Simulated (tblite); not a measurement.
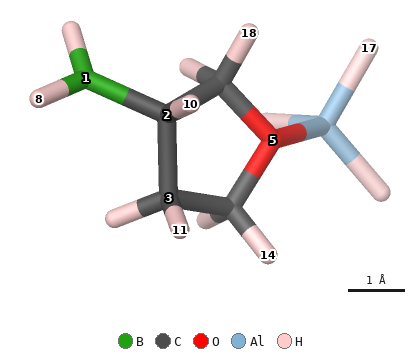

The structure as given in the input (stick view, seen at a tilt; atoms are numbered from 1 in the order of the input). Sticks mark near contacts.

## Run report: C₄H₁₂AlBO, geometry relaxation (part 1 of 3)

The run: geometry relaxation of C₄H₁₂AlBO. Method and program: GFN2-xTB geometry optimisation, gas phase (tblite 0.8.0).

It belongs to a series of runs on one base structure; here: H on C replaced by BH2.

## Output
```
step      E/eV     max force
  0    -572.95327    2.384
  1    -573.15612    1.799
  2    -573.27530    1.006
  3    -573.35138    0.498
  4    -573.38673    0.422
  5    -573.40661    0.296
  6    -573.42045    0.341
  7    -573.43075    0.323
  8    -573.43821    0.248
  9    -573.44582    0.235
 10    -573.45570    0.267
 11    -573.46597    0.236
 12    -573.47480    0.240
 13    -573.48204    0.184
 14    -573.48847    0.213
 15    -573.49260    0.140
 16    -573.49425    0.108
 17    -573.49507    0.101
 18    -573.49599    0.101
 19    -573.49728    0.118
 20    -573.49853    0.093
 21    -573.49942    0.079
 22    -573.50004    0.075
 23    -573.50069    0.078
 24    -573.50145    0.066
 25    -573.50230    0.095
 26    -573.50323    0.101
 27    -573.50434    0.100
 28    -573.50566    0.117
 29    -573.50713    0.093
 30    -573.50870    0.118
 31    -573.51046    0.114
 32    -573.51265    0.146
 33    -573.51540    0.167
 34    -573.51855    0.151
 35    -573.52192    0.188
 36    -573.52588    0.176
 37    -573.53122    0.190
 38    -573.53788    0.208
 39    -573.54507    0.226
 40    -573.55202    0.252
 41    -573.55836    0.213
 42    -573.56480    0.209
 43    -573.56639    0.394
 44    -573.57499    0.373
 45    -573.57968    0.241
 46    -573.58649    0.101
 47    -573.58923    0.111
 48    -573.59242    0.130
 49    -573.59440    0.118
 50    -573.59661    0.095
 51    -573.59926    0.109
 52    -573.60287    0.168
 53    -573.60722    0.199
 54    -573.61172    0.158
 55    -573.61558    0.125
 56    -573.61898    0.132
 57    -573.62258    0.160
 58    -573.62712    0.186
 59    -573.63262    0.147
 60    -573.63566    0.116
 61    -573.63774    0.128
 62    -573.63953    0.102
 63    -573.64134    0.112
 64    -573.64341    0.104
 65    -573.64540    0.102
 66    -573.64696    0.110
 67    -573.64823    0.094
 68    -573.64962    0.080
 69    -573.65141    0.093
 70    -573.65378    0.104
 71    -573.65647    0.100
 72    -573.65915    0.101
 73    -573.66162    0.100
 74    -573.66378    0.086
 75    -573.66542    0.089
 76    -573.66671    0.072
 77    -573.66777    0.071
 78    -573.66868    0.080
 79    -573.66934    0.048
 80    -573.66972    0.038
 81    -573.66998    0.038
 82    -573.67021    0.033
 83    -573.67046    0.032
 84    -573.67076    0.038
 85    -573.67113    0.043
 86    -573.67154    0.041
 87    -573.67191    0.036
 88    -573.67219    0.033
 89    -573.67242    0.035
 90    -573.67268    0.038
 91    -573.67301    0.043
 92    -573.67339    0.041
 93    -573.67372    0.041
 94    -573.67398    0.034
 95    -573.67421    0.037
 96    -573.67448    0.041
 97    -573.67483    0.047
 98    -573.67528    0.061
 99    -573.67589    0.069
100    -573.67672    0.067
101    -573.67773    0.072
102    -573.67884    0.065
103    -573.67998    0.070
104    -573.68130    0.077
105    -573.68318    0.101
106    -573.68590    0.131
107    -573.68898    0.141
108    -573.69108    0.188
109    -573.69453    0.167
110    -573.69625    0.090
111    -573.69802    0.071
112    -573.69955    0.106
113    -573.70092    0.081
114    -573.70270    0.092
115    -573.70477    0.095
116    -573.70606    0.092
117    -573.70730    0.076
118    -573.70801    0.065
119    -573.70947    0.079
120    -573.71028    0.076
121    -573.71155    0.077
122    -573.71230    0.054
123    -573.71273    0.065
124    -573.71312    0.057
125    -573.71357    0.045
126    -573.71482    0.044
127    -573.71533    0.050
128    -573.71585    0.048
129    -573.71617    0.042
130    -573.71649    0.038
131    -573.71682    0.035
132    -573.71719    0.048
133    -573.71760    0.046
134    -573.71806    0.044
135    -573.71857    0.053
136    -573.71914    0.058
137    -573.71985    0.059
138    -573.72078    0.056
139    -573.72192    0.068
140    -573.72317    0.066
141    -573.72447    0.073
142    -573.72586    0.074
143    -573.72749    0.074
144    -573.72920    0.070
145    -573.73020    0.075
146    -573.73104    0.062
147    -573.73164    0.045
148    -573.73226    0.045
149    -573.73279    0.043
150    -573.73366    0.063
151    -573.73443    0.068
152    -573.73508    0.059
153    -573.73559    0.060
154    -573.73608    0.049
155    -573.73649    0.042
156    -573.73674    0.035
157    -573.73688    0.025
158    -573.73699    0.023
159    -573.73709    0.021
160    -573.73718    0.019
161    -573.73726    0.021
162    -573.73732    0.015
163    -573.73737    0.016
164    -573.73741    0.013
165    -573.73745    0.012
166    -573.73747    0.012
167    -573.73750    0.012
168    -573.73752    0.009
```

## Trajectory as extended XYZ (Å, eV, eV/Å), 26 of the 169 frames kept, from step=0 to step=168
```
19
Properties=species:S:1:pos:R:3:forces:R:3 step=0 energy=-572.95327
B    -2.3497    1.0838    0.7107   -0.3640   0.0810   0.0760
C    -1.3487   -0.1313    0.4908   -0.6360   0.2440   1.2990
C    -1.1731   -0.5486   -0.9500   -1.1570  -0.4230  -1.2820
C     0.3263   -0.6555   -1.1447    0.2350  -0.8980  -0.7300
O     0.9086   -0.6620    0.1612    0.0440   0.1720  -0.6590
Al    2.6822   -0.0717    0.1318    2.3310   0.4030   0.2920
C     0.0819    0.1780    0.9299   -0.3260   0.4450   1.3720
H    -3.4841    0.9747    0.3991    0.3550  -0.0310   0.0240
H    -1.9908    2.0965    1.2016   -0.0520  -0.3410  -0.1500
H    -1.7219   -1.0061    1.0906    0.2670   0.5570  -0.4670
H    -1.6788   -1.5271   -1.1366    0.3020   0.7270   0.0090
H    -1.5993    0.2003   -1.6656    0.2400  -0.6160   0.5460
H     0.6682    0.1941   -1.7550    0.3140  -0.1310   0.2160
H     0.5797   -1.6133   -1.6613    0.1820   0.6550   0.3540
H     3.5544   -1.0355   -0.7825   -0.6780  -0.1920  -0.0780
H     2.7512    1.4149   -0.4387   -0.6840  -0.1130  -0.0710
H     3.2659   -0.0785    1.6262   -0.7180  -0.1670  -0.0760
H     0.2099   -0.0635    2.0138    0.2260   0.2230  -0.6900
H     0.3081    1.2603    0.7711    0.1180  -0.5930   0.0170
19
Properties=species:S:1:pos:R:3:forces:R:3 step=7 energy=-573.43075
B    -2.3764    1.0822    0.7243    0.0110  -0.0040  -0.0440
C    -1.3614   -0.1121    0.5141    0.0320   0.0570   0.1490
C    -1.1960   -0.5523   -0.9602    0.0570  -0.0270  -0.0970
C     0.3264   -0.6621   -1.1553    0.0550  -0.0340  -0.1150
O     0.9366   -0.6142    0.1337    0.0640   0.0440  -0.0920
Al    2.8864   -0.0178    0.1414   -0.2700  -0.1660   0.0640
C     0.0826    0.1846    0.9477   -0.0080   0.1010   0.1080
H    -3.4903    0.9641    0.3846    0.1060  -0.0250   0.0190
H    -1.9985    2.0842    1.1971   -0.0990  -0.0810  -0.0120
H    -1.7210   -0.9849    1.0752    0.0560   0.0540  -0.0100
H    -1.6957   -1.5059   -1.1435    0.0820   0.0820   0.0280
H    -1.6167    0.1799   -1.6526    0.0660  -0.0430   0.0680
H     0.7034    0.1755   -1.7532   -0.0050   0.0160  -0.0430
H     0.6255   -1.5947   -1.6397    0.0410   0.0220   0.0880
H     3.4726   -1.1033   -0.8241   -0.0980  -0.0300  -0.0120
H     2.6457    1.4174   -0.4568   -0.0700   0.0530  -0.0390
H     3.1713   -0.1104    1.6817   -0.1050  -0.0270  -0.0250
H     0.2688   -0.0617    1.9950    0.0840  -0.0190  -0.0700
H     0.3268    1.2407    0.7833    0.0030   0.0290   0.0340
19
Properties=species:S:1:pos:R:3:forces:R:3 step=13 energy=-573.48204
B    -2.3673    1.0704    0.7139   -0.0310   0.0260   0.0460
C    -1.3294   -0.0973    0.5240    0.0200  -0.0590   0.0040
C    -1.1652   -0.5442   -0.9507   -0.0320  -0.0270  -0.1410
C     0.3481   -0.6496   -1.1728    0.0620  -0.0030   0.0540
O     0.9605   -0.5566    0.1077    0.0780  -0.1000   0.0710
Al    2.8105   -0.0525    0.1470    0.0090   0.1440  -0.1130
C     0.1077    0.2092    0.9528    0.0660   0.0380   0.0150
H    -3.4711    0.9347    0.3720   -0.0570  -0.0950  -0.0820
H    -2.0416    2.0718    1.2047    0.0400   0.1080   0.0690
H    -1.6919   -0.9667    1.0825    0.0640  -0.0450   0.0640
H    -1.6687   -1.4913   -1.1310    0.0340  -0.0770   0.0360
H    -1.5972    0.1804   -1.6361    0.0030   0.1020  -0.0470
H     0.7161    0.1761   -1.7931   -0.0250  -0.0540  -0.0730
H     0.6693   -1.5998   -1.6088   -0.0660   0.0890  -0.0190
H     3.3824   -1.1454   -0.8393   -0.1020   0.0310   0.0790
H     2.5742    1.4159   -0.4703    0.0560  -0.1590   0.0740
H     3.0764   -0.1425    1.6968   -0.0770  -0.0390  -0.0700
H     0.3388   -0.0732    1.9815   -0.0490   0.0410  -0.0200
H     0.3387    1.2695    0.8116    0.0050   0.0790   0.0520
19
Properties=species:S:1:pos:R:3:forces:R:3 step=20 energy=-573.49853
B    -2.3702    1.0666    0.7233    0.0260  -0.0440  -0.0210
C    -1.3173   -0.0923    0.5288    0.0180  -0.0170  -0.0700
C    -1.1573   -0.5382   -0.9537   -0.0230   0.0210   0.0710
C     0.3562   -0.6447   -1.1716   -0.0490   0.0180   0.0110
O     0.9675   -0.5512    0.1094   -0.0390   0.0840  -0.0070
Al    2.7977   -0.0482    0.1389    0.0050   0.0230  -0.0430
C     0.1193    0.2255    0.9526   -0.0070  -0.0180  -0.0240
H    -3.4618    0.9007    0.3487   -0.0200  -0.0060  -0.0080
H    -2.0558    2.0747    1.2188   -0.0340  -0.0130   0.0200
H    -1.6545   -0.9693    1.0949    0.0150   0.0140  -0.0160
H    -1.6498   -1.4931   -1.1257   -0.0210  -0.0050   0.0070
H    -1.5889    0.1900   -1.6384    0.0000   0.0150   0.0080
H     0.7188    0.1660   -1.8137    0.0300   0.0200   0.0320
H     0.6637   -1.5938   -1.6101    0.0120  -0.0460   0.0020
H     3.3298   -1.1597   -0.8344   -0.0110  -0.0060  -0.0020
H     2.5805    1.4083   -0.4689    0.0620  -0.0280   0.0150
H     3.0249   -0.1623    1.6854   -0.0020  -0.0080   0.0230
H     0.3385   -0.0597    1.9807    0.0190   0.0130   0.0440
H     0.3487    1.2901    0.8273    0.0180  -0.0190  -0.0420
19
Properties=species:S:1:pos:R:3:forces:R:3 step=27 energy=-573.50434
B    -2.3792    1.0497    0.7215   -0.0130  -0.0190   0.0340
C    -1.3096   -0.0902    0.5289   -0.0110  -0.0010  -0.0230
C    -1.1597   -0.5323   -0.9534    0.0130   0.0370   0.0920
C     0.3534   -0.6404   -1.1702   -0.0110   0.0130   0.0170
O     0.9729   -0.5325    0.1067   -0.0660  -0.0150   0.0280
Al    2.8005   -0.0514    0.1327    0.0460  -0.0470   0.0330
C     0.1242    0.2416    0.9502   -0.0170   0.0040  -0.0510
H    -3.4624    0.8739    0.3283   -0.0270  -0.0110  -0.0160
H    -2.0915    2.0526    1.2406   -0.0150   0.0140   0.0230
H    -1.6281   -0.9728    1.0955   -0.0160  -0.0010   0.0080
H    -1.6598   -1.4859   -1.1194    0.0250   0.0400  -0.0290
H    -1.5930    0.2019   -1.6319    0.0240  -0.0230   0.0050
H     0.7263    0.1676   -1.8085   -0.0280  -0.0120  -0.0640
H     0.6536   -1.5968   -1.5974    0.0520  -0.0220  -0.0250
H     3.2993   -1.1779   -0.8422    0.0090  -0.0040  -0.0010
H     2.6467    1.4095   -0.4681    0.0170  -0.0050  -0.0040
H     2.9989   -0.1769    1.6865    0.0200  -0.0040  -0.0080
H     0.3397   -0.0327    1.9837    0.0440   0.0190  -0.0300
H     0.3577    1.3022    0.8089   -0.0470   0.0360   0.0100
19
Properties=species:S:1:pos:R:3:forces:R:3 step=34 energy=-573.51855
B    -2.4377    0.9968    0.7493    0.0040   0.0270  -0.0180
C    -1.3067   -0.0812    0.5429    0.0070  -0.0010   0.0170
C    -1.1571   -0.5068   -0.9388   -0.0060  -0.0440  -0.0970
C     0.3517   -0.6320   -1.1704    0.0480   0.0280  -0.0140
O     0.9750   -0.4712    0.0976    0.1220   0.0760  -0.0460
Al    2.8263   -0.0949    0.1307    0.0420  -0.0690   0.1250
C     0.1225    0.3075    0.9302    0.0280   0.0270   0.0000
H    -3.4855    0.7951    0.2704    0.0400   0.0080   0.0710
H    -2.2251    1.9876    1.3293   -0.0290  -0.0530   0.0160
H    -1.5811   -0.9787    1.1102    0.0200  -0.0040   0.0250
H    -1.6716   -1.4446   -1.1266   -0.0340  -0.0790  -0.0140
H    -1.5775    0.2411   -1.6079   -0.0110   0.0440  -0.0200
H     0.7110    0.1500   -1.8478    0.0100   0.0040  -0.0280
H     0.6713   -1.5998   -1.5658   -0.0930   0.0340   0.0420
H     3.2396   -1.2428   -0.8616    0.0230  -0.0360   0.0410
H     2.8517    1.3714   -0.4560   -0.0640   0.0110  -0.0160
H     2.9711   -0.2302    1.6989    0.0380  -0.0410  -0.0810
H     0.3965    0.0715    1.9598   -0.0990   0.0490  -0.0030
H     0.3159    1.3705    0.7484   -0.0460   0.0180   0.0000
19
Properties=species:S:1:pos:R:3:forces:R:3 step=40 energy=-573.55202
B    -2.5048    0.9122    0.7944   -0.0330  -0.0320   0.0200
C    -1.2906   -0.0704    0.5490   -0.0050   0.0560   0.0250
C    -1.1502   -0.4770   -0.9375    0.0260   0.0430  -0.0580
C     0.3588   -0.5931   -1.1855   -0.0160  -0.0370  -0.0360
O     1.0147   -0.2908    0.0450   -0.0770  -0.0520  -0.0050
Al    2.8858   -0.1894    0.1555   -0.1000   0.1160  -0.2000
C     0.1178    0.4348    0.8819   -0.0530   0.0900   0.0070
H    -3.5017    0.6743    0.2354   -0.0330  -0.0170   0.0300
H    -2.4514    1.8523    1.4876    0.1370  -0.1190  -0.0080
H    -1.4849   -0.9731    1.1461    0.0570   0.0030  -0.1030
H    -1.6773   -1.4069   -1.1589    0.0630   0.1250   0.0440
H    -1.5466    0.3093   -1.5793   -0.1270  -0.0580   0.0000
H     0.6898    0.1154   -1.9528    0.0050  -0.0320   0.0400
H     0.6596   -1.5965   -1.4961    0.0610   0.0370   0.0960
H     3.1706   -1.3794   -0.8417    0.0270  -0.0220   0.0810
H     3.1023    1.2754   -0.4304    0.0030  -0.0910   0.0490
H     2.9748   -0.3616    1.7035    0.0430  -0.0570   0.1290
H     0.4232    0.2720    1.9179   -0.0200  -0.0250  -0.0820
H     0.2004    1.5019    0.6585    0.0410   0.0730  -0.0280
19
Properties=species:S:1:pos:R:3:forces:R:3 step=47 energy=-573.58923
B    -2.5659    0.8170    0.8373    0.0540  -0.0690   0.0200
C    -1.2718   -0.0348    0.5414    0.0280  -0.0250  -0.0770
C    -1.1441   -0.4259   -0.9483    0.0150  -0.0010   0.0200
C     0.3617   -0.5544   -1.1987   -0.0430   0.0220  -0.0010
O     1.0248   -0.1317   -0.0035   -0.0660  -0.0310   0.0080
Al    2.8889   -0.2544    0.1627    0.0150  -0.0540  -0.0460
C     0.1049    0.5741    0.8289   -0.0130  -0.0090  -0.0350
H    -3.5249    0.5567    0.2256   -0.0520  -0.0010   0.0590
H    -2.5842    1.6762    1.6224    0.0730   0.0060   0.0500
H    -1.3564   -0.9603    1.1293    0.0160   0.0260  -0.0380
H    -1.6686   -1.3554   -1.1639   -0.0040   0.0550  -0.0100
H    -1.5703    0.3629   -1.5688    0.0460  -0.0520  -0.0520
H     0.6877    0.0743   -2.0324    0.0090  -0.0250   0.0090
H     0.6727   -1.5832   -1.3929    0.0110   0.0410  -0.0070
H     3.0946   -1.5021   -0.7898   -0.0260   0.0490   0.0160
H     3.3096    1.1631   -0.3981   -0.0190  -0.0280   0.0100
H     2.9640   -0.4942    1.7086   -0.0400   0.0360   0.0970
H     0.4392    0.4426    1.8585    0.0030   0.0510  -0.0040
H     0.1283    1.6388    0.5744   -0.0070   0.0070  -0.0190
```

Cost: the GFN2-xTB geometry optimisation behind this (19 atoms in its input) took 1.2 s of wall time on one thread of Arm Neoverse V1, with a peak memory of 0.18 GiB. The host was shared with other jobs, which can slow a run.
